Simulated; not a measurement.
# Al(111) / 3 layers Pt(111) / Al(111): resistance against film thickness

Aim: what a thin film of another metal adds to the resistance, first Al(111) / 3 layers Pt(111) / Al(111).

Main program and level: unnamed code; plane-wave DFT, PBE, PAW files; ballistic transport by layer matching (Landauer), zero bias; PAW set soft_1.

### 1. The structure

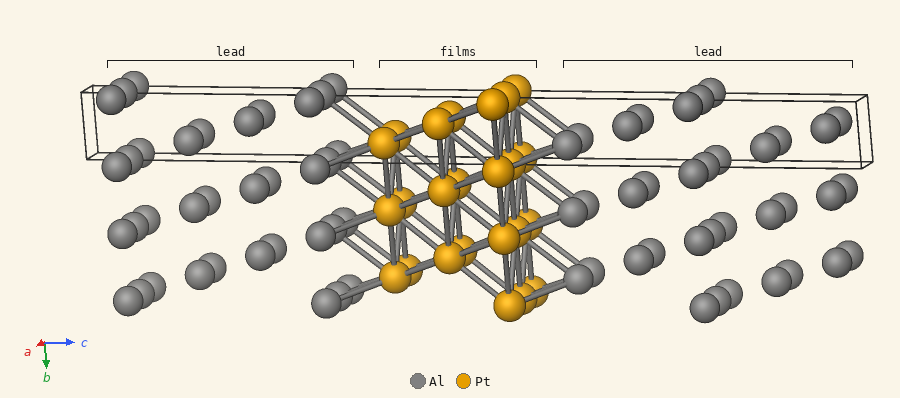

The starting structure, seen from the side, with the c axis across the page (aluminium grey, platinum orange). 2×3×1 cells are drawn. Bonds to atoms that aren't drawn are left out. Some periodic images of atoms are drawn too.

The cell holds 12 atoms: 9 Al and 3 Pt. Its edges and angles: a = 2.862 Å, b = 2.862 Å, c = 27.410 Å, α = 90.0°, β = 90.0°, γ = 120.0°. It derives from Al and Pt. Regions: lead, 9 atoms (9 Al); films, 3 atoms (3 Pt). The structure is stacked along c, and the current runs across the ab planes.

### 2. With 3 layers

The film is laid into the lead at the lead's in-plane lattice, and the cell closes on the lead's own image. The mesh across the current, 30×30, is finer than the density's, because channels open and close sharply across the zone. Energies from -1 to 1 eV in steps of 0.036 eV cover the slope of the Fermi function at 300 K, so the program can form a conductance.

File input.yaml:

```yaml
crystal:
  lattice:
    - [2.862347037, 0.0, 0.0]
    - [-1.4311735185, 2.4788652485, 0.0]
    - [0.0, 0.0, 27.4097821374]
  atoms:
    - { symbol: Al, position: [0.0, 0.0, 0.0426325273] }
    - { symbol: Al, position: [0.3333333333, 0.6666666667, 0.1278975818] }
    - { symbol: Al, position: [0.6666666667, 0.3333333333, 0.2131626364] }
    - { symbol: Al, position: [0.0, 0.0, 0.2984276909] }
    - { symbol: Pt, position: [0.3333333333, 0.6666666667, 0.379829303] }
    - { symbol: Pt, position: [0.6666666667, 0.3333333333, 0.4573674727] }
    - { symbol: Pt, position: [0.0, 0.0, 0.5349056424] }
    - { symbol: Al, position: [0.3333333333, 0.6666666667, 0.6163072545] }
    - { symbol: Al, position: [0.6666666667, 0.3333333333, 0.7015723091] }
    - { symbol: Al, position: [0.0, 0.0, 0.7868373636] }
    - { symbol: Al, position: [0.3333333333, 0.6666666667, 0.8721024182] }
    - { symbol: Al, position: [0.6666666667, 0.3333333333, 0.9573674727] }
kpoints:
  mp_grid: { grid: [15, 15, 1] }
hamiltonian:
  xc: pbe
  pseudopotentials: { kind: paw, paw: { folder: soft_1 } }
scf:
  occupations: { method: fermi_dirac, width: 0.1 }
output:
  transmission: { leads: [[0, 1]], kmesh: [30, 30], e_range: [-1.0, 1.0], de: 0.036 }
  write_potential: true
  write_density: true
  volumetric_format: npy
  elf: true
```

Command:

```sh
dft run input.yaml --threads 4 --pin off --max-ram 8192MiB --backend cpu --events-out ev --progress --plain --runs-dir out
```

Numbers of over 12 decimals in the logs are rounded to 6 here.

The program printed:

```text
Engine: dft, x86_64-unknown-linux-gnu
Pseudopotentials: kind: paw
Pseudopotential: Al, paw, valence charge 3, recommended cutoff 420 eV (normal), soft_1/Al.paw
Pseudopotential: Pt, paw, valence charge 18, recommended cutoff 420 eV (normal), soft_1/Pt.paw
Functional definition: PBE
  parameter kappa = 0.804
  parameter beta = 0.066725
  exchange = pbe_x(kappa = kappa, mu = beta*pi^2/3)
  correlation = pbe_c(beta = beta)
Crystal: 12 atoms, lattice volume = 194.483 Å³
Basis set: ecut = 420 eV, 3823 PW (Γ)
Bands: 53, of which v1, the nominal top of the filled ones, is band 41 counted from 1 (40 counted from 0)
Symmetry: 12 space group operations
Space group: P-3m1 (ITA 164), of the structure as read, at distance tolerance 5.8e-5 Å
k-points: 27 of 225
Non-local potential: Al, projectors of the file, l = 0: 2, l = 1: 2, l = 2: 1
Non-local potential: Pt, projectors of the file, l = 0: 3, l = 1: 2, l = 2: 2, l = 3: 1
PAW form: soft (Blöchl's): semilocal exchange-correlation on the pseudo side does not see the compensation charge
PAW one-centre angular grid: Al, 110 points (default); XC on 64 Gauss nodes
PAW one-centre angular grid: Pt, 590 points (default); XC on 64 Gauss nodes
Initial density: superposition of atomic densities (chi_scale 0.1, normalization cell, long waves of neutral atoms (reshape's long-wave potential 20.16 eV rms, cloud 2.57 Å wide))
Initial wavefunctions: pseudopotential atomic-orbital guess
Functional: x = pbe(κ = 0.804, μ = 0.219515), c = pbe(β = 0.066725)
SCF iter   1: F=—  HF=-42430.629086 eV  |F-HF|=—  |Δ(HF+E_count)|=         —  Δρ=1.79e-1  dr2=1.63e3  ethr=3.10e-3  ⟨swp⟩=7.4  Hψ=5991  notcnv=0  defer=1
preconditioner: auto → Kerker (q_TF=auto, 2.358 Å⁻¹)  [metal: Δε(μ)=0.016 eV  Ē_g=6.300 eV  σ=0.100 eV  W_gap=0.04  n_scr=20 (ndim 8)  ℏωp=20.1 eV  f_vac=0.000  D(μ)=7.72/eV (n_scr^D=64)]
SCF iter   2: F=—  HF=-42416.620045 eV  |F-HF|=—  |Δ(HF+E_count)|=    1.40e1  Δρ=7.90e-2  dr2=4.05e2  ethr=3.10e-3  ⟨swp⟩=3.6  Hψ=3204  notcnv=0  defer=26
SCF iter   3: F=—  HF=-42413.096627 eV  |F-HF|=—  |Δ(HF+E_count)|=    3.52e0  Δρ=2.25e-2  dr2=1.85e0  ethr=3.10e-3  ⟨swp⟩=4.3  Hψ=3049  notcnv=0  defer=31
SCF iter   4: F=—  HF=-42412.939520 eV  |F-HF|=—  |Δ(HF+E_count)|=   1.57e-1  Δρ=1.37e-2  dr2=6.67e0  ethr=2.29e-3  ⟨swp⟩=2.0  Hψ=2637  notcnv=0  defer=37  recentre
SCF iter   5: F=—  HF=-42412.882891 eV  |F-HF|=—  |Δ(HF+E_count)|=   5.66e-2  Δρ=4.40e-3  dr2=4.92e-2  ethr=2.29e-3  ⟨swp⟩=1.2  Hψ=1405  notcnv=0  defer=37
SCF iter   6: F=—  HF=-42412.872298 eV  |F-HF|=—  |Δ(HF+E_count)|=   1.06e-2  Δρ=9.14e-4  dr2=2.24e-3  ethr=6.07e-5  ⟨swp⟩=2.3  Hψ=2323  notcnv=0  defer=38
SCF iter   7: F=—  HF=-42412.871703 eV  |F-HF|=—  |Δ(HF+E_count)|=   5.95e-4  Δρ=7.99e-5  dr2=2.69e-4  ethr=2.76e-6  ⟨swp⟩=2.1  Hψ=2038  notcnv=0  defer=38
SCF iter   8: F=—  HF=-42412.871699 eV  |F-HF|=—  |Δ(HF+E_count)|=   4.39e-6  Δρ=3.80e-5  dr2=6.42e-5  ethr=3.32e-7  ⟨swp⟩=1.1  Hψ=1395  notcnv=0  defer=38
SCF iter   9: F=—  HF=-42412.871864 eV  |F-HF|=—  |Δ(HF+E_count)|=   1.65e-4  Δρ=7.17e-6  dr2=9.14e-7  ethr=7.93e-8  ⟨swp⟩=1.0  Hψ=1412  notcnv=0  defer=38
SCF iter  10: F=-42412.871864 eV  HF=-42412.871864 eV  |F-HF|=4.47e-9  |Δ(HF+E_count)|=   1.94e-8  Δρ=1.22e-6  dr2=5.90e-9  ethr=1.23e-10  ⟨swp⟩=10.0  Hψ=4683  notcnv=0
SCF 1 converged in 10 iterations: F = -42412.871864 eV  dr2 = 5.90e-9
  greatest PAW one-centre occupation: 1.000 electrons in one spin orbital (limit 2), on the Pt atom at site 5 (counted from 0), in its partial waves of l = 0
transmission: 353 of 3458 steps passed
transmission: 695 of 3458 steps passed
[...]
transmission: 3458 of 3458 steps passed
SCF converged after 10 iterations
Free energy (F): -42412.871864 eV
Harris-Foulkes:  -42412.871864 eV  (|F-HF|=4.47e-9)
Internal energy: -42412.638509 eV  (E = F + TS)
E sigma→0 (E₀):  -42412.755186 eV
Entropy (-TS):   -0.233355 eV (-19.446 meV/atom)
Fermi energy:    11.494977 eV
--- Per-component energies (eV) ---
  E_band       = -834.264319
  E_kinetic    = 1995.050956
  E_local      = -78029.894092  (includes V_loc(G=0)·N_el)
  E_nonlocal   = 700.560312
  E_hartree    = 38280.832274
  E_xc         = -1036.818889
  E_vxc        = -1077.610129  (∫ρ·V_xc dr)
  E_paw        = -32676.164605  (= ΣΔE_a)
  E_vpaw       = -984.017373  (= ΣTr[D̂ρ^β])
  E_aug_tail   = 0.003323  (compensation charges beyond the density's cutoff)
  E_ewald      = 28353.792212
  E_smearing   = -0.233355  (= −TS)
  E_closure    = -0.000000  (closes the sum)
  Σ components = -42412.871864   (vs F -42412.871864, Δ=0.00e0)
--- Band table (eV; the first three rows and the last of 27) ---
  k-point 0: bands = [... 37 lower, 9.7821, 10.5894, 11.1614, 11.1614, 11.4907, 13.5326, 14.8200, 17.0429, ... 8 higher]
  k-point 1: bands = [... 37 lower, 9.9373, 10.3305, 11.1771, 11.6061, 11.6663, 13.7309, 14.9081, 17.1505, ... 8 higher]
  k-point 2: bands = [... 37 lower, 10.0594, 10.4792, 11.2183, 11.9884, 12.3082, 14.2747, 15.1481, 17.3450, ... 8 higher]
  k-point 26: bands = [... 37 lower, 9.8339, 9.9805, 10.1876, 10.1876, 10.3651, 11.1836, 11.4228, 11.4228, ... 8 higher]
--- Transmission ---
  basis      : 61 plane waves across, 38 finite elements along
  points     : 91, standing for a mesh of 30 x 30
  filling    : by the input's occupations and mesh, since the crystals that have channels conduct as metals do. If one of these is a semiconductor, that mesh has misplaced its level
  energies   : 56 from -1.000000 to 0.980000 eV about the Fermi level, 0.036000 eV apart; the leads are filled to 0.000000 eV, and channels, transmission and decay are at 0.008000 eV
  crystal 0  : Al1, at the sites [0, 1], period 2.3371 Å, over 21.03 Å; its Hamiltonian steps by up to 6.8 meV
    offset         : up to 0.0000 Å between an atom of the period and one for which it stands
    filled         : 19.9 meV over the level at which it is neutral
    channels       : 1.354444e0 a spin
    conductance    : 1.4775e15 S/m² at 300 K; may be off by some 0.0 % by where its bands' edges are placed, 3.8 % from the k-mesh, 0.4 % from the distance to neutral
    slowest decay  : 0.0646 /Å at (0.3000, 0.3000)
  junction   : crystal 0 to crystal 0, -0.70 to 24.37 Å
    transmission   : 6.244487e-1 a spin
    conductance    : 6.8095e14 S/m² at 300 K (6.7751e14 on every other point, 6.8199e14 on every other energy)
    error estimate : 0.2 % from the energy spacing and 0.0 % from band edges of the leads and from resonances (wavevectors taken as independent; lower de), 3.3 % from the k-mesh, 2.8 % from the steps of its leads' Hamiltonians or their offsets (lay more layers), 0.5 % from the distance to neutral
    resistance     : 7.9171e-4 Ω µm² beyond half of each lead's own
```

Run time: 60 s. Hardware: 4 threads of Intel Xeon Platinum 8375C at 2.90GHz (Ice Lake), shared host; peak memory 0.71 GiB.

Reading the cycles: dr2 is the Hartree energy of the density residual (eV), the measure of convergence; HF is the Harris–Foulkes estimate of the energy, which meets the free energy F at convergence.

This step gave:

- free energy: -42412.8719 eV
- energy at zero smearing: -42412.7552 eV
- Fermi energy: 11.49 eV
- cell area: 7.095 Å²
- step of the lead's potential: 6.8 meV
- ballistic conductance of the lead: 1.48e15 S/m²
- estimated errors of the lead's conductance: 0, 3.8, 0.4 % (band edges, k-mesh, distance from neutral)
- lead conductance per cell: 1.353 G₀
- conductance of the junction: 6.81e14 S/m²
- junction conductance per cell: 0.6236 G₀
- estimated errors of the junction's conductance: 0.2, 0, 3.3, 2.8, 0.5 % (energy step, band edges, k-mesh, leads' steps, distance from neutral)
- area resistance that the stack adds (contact term taken off, spin by spin): 0.7917 fΩ m²

Per spin. Transmission, zone mean against energy, zero at the Fermi level:

| energy (eV) | transmission, zone mean |
| --- | --- |
| -1.000 | 0.517 |
| -0.892 | 0.503 |
| -0.820 | 0.533 |
| -0.784 | 0.530 |
| -0.640 | 0.501 |
| -0.532 | 0.510 |
| -0.424 | 0.527 |
| -0.388 | 0.554 |
| -0.316 | 0.531 |
| -0.172 | 0.582 |
| -0.064 | 0.617 |
| 0.008 | 0.624 |
| 0.044 | 0.634 |
| 0.152 | 0.642 |
| 0.296 | 0.681 |
| 0.404 | 0.680 |
| 0.512 | 0.685 |
| 0.620 | 0.686 |
| 0.764 | 0.700 |
| 0.872 | 0.725 |
| 0.908 | 0.731 |
| 0.980 | 0.717 |

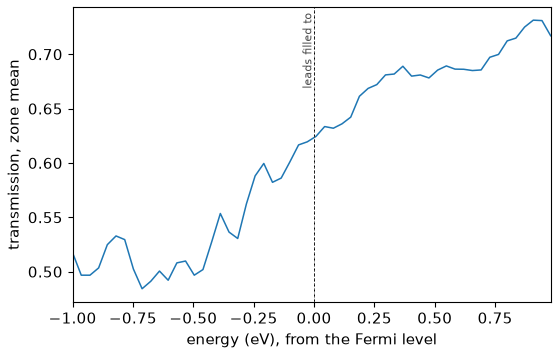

Transmission, zone mean against energy.

Per spin. Table of open channels, zone mean, lead by energy, zero at the Fermi level:

| energy (eV) | open channels, zone mean, lead |
| --- | --- |
| -1.000 | 1.25 |
| -0.892 | 1.27 |
| -0.784 | 1.25 |
| -0.712 | 1.27 |
| -0.604 | 1.28 |
| -0.496 | 1.25 |
| -0.388 | 1.26 |
| -0.316 | 1.31 |
| -0.208 | 1.26 |
| -0.100 | 1.33 |
| 0.008 | 1.35 |
| 0.116 | 1.39 |
| 0.188 | 1.42 |
| 0.296 | 1.44 |
| 0.404 | 1.44 |
| 0.512 | 1.47 |
| 0.584 | 1.51 |
| 0.692 | 1.47 |
| 0.800 | 1.52 |
| 0.908 | 1.55 |

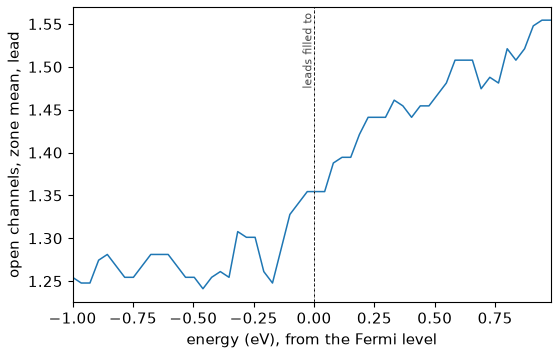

Open channels, zone mean, lead, plotted against energy.

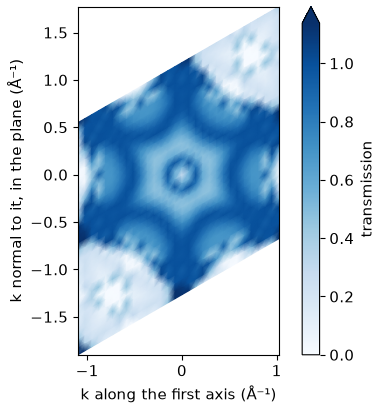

Transmission over k1 and k2. At 0.0080 eV from the Fermi level.

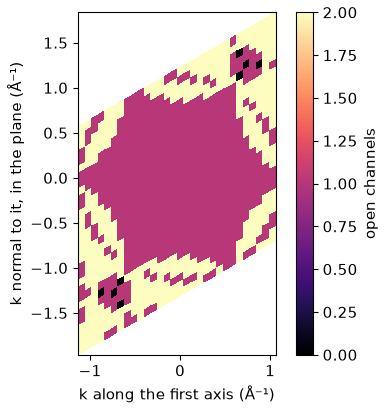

Open channels over k1 and k2. At 0.0080 eV from the Fermi level.

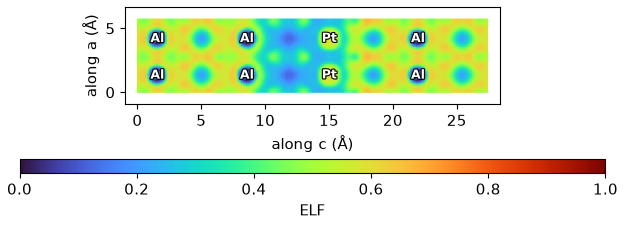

ELF in the ca plane at fractional y = 0.000, with atoms of Al and Pt within 0.2 Å of it. It is the smooth field of the valence electrons, not physical close to the nuclei. The map starts off the cell's origin, so that atoms lie inside it.

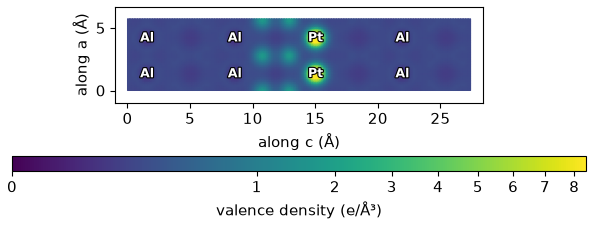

Valence density in the ca plane at fractional y = 0.000, with atoms of Al and Pt within 0.2 Å of it. It is the smooth field of the valence electrons, not physical close to the nuclei. The map starts off the cell's origin, so that atoms lie inside it. The colour scale is stretched toward low values.

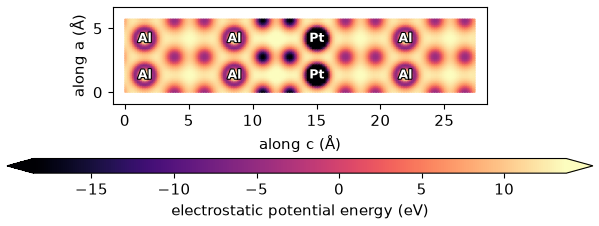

Electrostatic potential energy in the ca plane at fractional y = 0.000, with atoms of Al and Pt within 0.2 Å of it. With pseudopotentials it is smooth inside the atoms' cores, unlike the true potential. The map starts off the cell's origin, so that atoms lie inside it.

The lead's potential steps by 6.8 meV from period to period, small in itself. The program estimates the junction's conductance to 3.3 % from the k-mesh, 0.5 % from the leads' distance from neutral and 2.8 % from their steps.

By hand: 1/G − 1/G_lead = 1/0.6810 − 1/1.478 = 0.792 fΩ m² with G in 10¹⁵ S/m².

### 3. With 5 layers, film layers 5

The stack now holds 5 film layers; the k-mesh follows the cell, and the energies span -0.27 to 0.27 eV.

System of this step: Al(111) / 5 layers Pt(111) / Al(111). The cell holds 15 atoms: 10 Al and 5 Pt. Cell: a = 2.862 Å, b = 2.862 Å, c = 33.997 Å, α = 90.0°, β = 90.0°, γ = 120.0°. It derives from Al and Pt. Regions: lead, 10 atoms (10 Al); films, 5 atoms (5 Pt). The structure is stacked along c, and the current runs across the ab planes.

File input.yaml:

```yaml
crystal:
  lattice:
    - [2.862347037, 0.0, 0.0]
    - [-1.4311735185, 2.4788652485, 0.0]
    - [0.0, 0.0, 33.9974873831]
  atoms:
    - { symbol: Al, position: [0.0, 0.0, 0.0343716073] }
    - { symbol: Al, position: [0.3333333333, 0.6666666667, 0.1031148218] }
    - { symbol: Al, position: [0.6666666667, 0.3333333333, 0.1718580364] }
    - { symbol: Al, position: [0.0, 0.0, 0.2406012509] }
    - { symbol: Pt, position: [0.3333333333, 0.6666666667, 0.3062296436] }
    - { symbol: Pt, position: [0.6666666667, 0.3333333333, 0.3687432145] }
    - { symbol: Pt, position: [0.0, 0.0, 0.4312567855] }
    - { symbol: Pt, position: [0.3333333333, 0.6666666667, 0.4937703564] }
    - { symbol: Pt, position: [0.6666666667, 0.3333333333, 0.5562839273] }
    - { symbol: Al, position: [0.0, 0.0, 0.62191232] }
    - { symbol: Al, position: [0.3333333333, 0.6666666667, 0.6906555345] }
    - { symbol: Al, position: [0.6666666667, 0.3333333333, 0.7593987491] }
    - { symbol: Al, position: [0.0, 0.0, 0.8281419636] }
    - { symbol: Al, position: [0.3333333333, 0.6666666667, 0.8968851782] }
    - { symbol: Al, position: [0.6666666667, 0.3333333333, 0.9656283927] }
kpoints:
  mp_grid: { grid: [15, 15, 1] }
hamiltonian:
  xc: pbe
  pseudopotentials: { kind: paw, paw: { folder: soft_1 } }
scf:
  occupations: { method: fermi_dirac, width: 0.1 }
output:
  transmission:
    leads: [[0, 1]]
    kmesh: [30, 30]
    e_range: [-0.27, 0.27]
    de: 0.036
  write_potential: true
  write_density: true
  volumetric_format: npy
```

The program printed:

```text
[...]
Crystal: 15 atoms, lattice volume = 241.225 Å³
Basis set: ecut = 420 eV, 4721 PW (Γ)
Bands: 75, of which v1, the nominal top of the filled ones, is band 60 counted from 1 (59 counted from 0)
Symmetry: 12 space group operations
[...]
k-points: 27 of 225
[...]
--- Transmission ---
  basis      : 61 plane waves across, 48 finite elements along
  points     : 91, standing for a mesh of 30 x 30
[...]
filled         : 26.5 meV over the level at which it is neutral
    channels       : 1.354444e0 a spin
[...]
slowest decay  : 0.0605 /Å at (0.3000, 0.3000)
  junction   : crystal 0 to crystal 0, -1.64 to 30.02 Å
    transmission   : 6.545823e-1 a spin
[...]
resistance     : 7.2405e-4 Ω µm² beyond half of each lead's own
[key lines of the parts left out:]
SCF converged after 11 iterations
Free energy (F): -67999.709628 eV
Fermi energy:    12.742283 eV
```

It took 38 s on 4 threads; peak memory 0.94 GiB.

This step gave:

```
free energy                                                                : -67999.7096 eV
energy at zero smearing                                                    : -67999.5369 eV
Fermi energy                                                               : 12.74 eV
step of the lead's potential                                               : 7.2 meV
estimated errors of the lead's conductance                                 : 0, 3.8, 0.5 % (band edges, k-mesh, distance from neutral)
lead conductance per cell                                                  : 1.354 G₀
conductance of the junction                                                : 7.14e14 S/m²
junction conductance per cell                                              : 0.6539 G₀
estimated errors of the junction's conductance                             : 0.1, 0, 4.9, 6.4, 1.5 % (energy step, band edges, k-mesh, leads' steps, distance from neutral)
area resistance that the stack adds (contact term taken off, spin by spin) : 0.7240 fΩ m²
```

Per spin. Table of transmission, zone mean by energy, zero at the Fermi level:

| energy (eV) | transmission, zone mean |
| --- | --- |
| -0.270 | 0.757 |
| -0.234 | 0.779 |
| -0.198 | 0.693 |
| -0.162 | 0.649 |
| -0.126 | 0.631 |
| -0.090 | 0.619 |
| -0.054 | 0.638 |
| -0.018 | 0.639 |
| 0.018 | 0.655 |
| 0.054 | 0.686 |
| 0.090 | 0.724 |
| 0.126 | 0.740 |
| 0.162 | 0.683 |
| 0.198 | 0.659 |
| 0.234 | 0.645 |
| 0.270 | 0.636 |

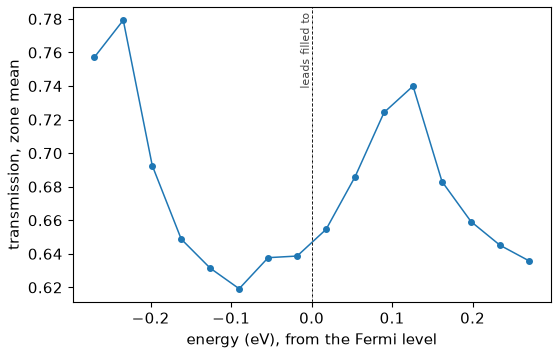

Transmission, zone mean against energy.

The conductance of the junction is 7.1e14 S/m², 4.9 % over the 6.8e14 S/m² of the last finished run, within the error estimates, leads' steps apart, of 3.3 and 4.9 %.

(Continued in part 2 of 2.)

[Logs are printed without paths, hosts, clocks, repeated set-up lines and the standing remarks that a program may print on its own settings, such as how far it seeks lower states.]

[Hosts, paths, dates, database ids (printed as entryN), source tags and the programs' standing remarks are cut or masked in the printed files.]
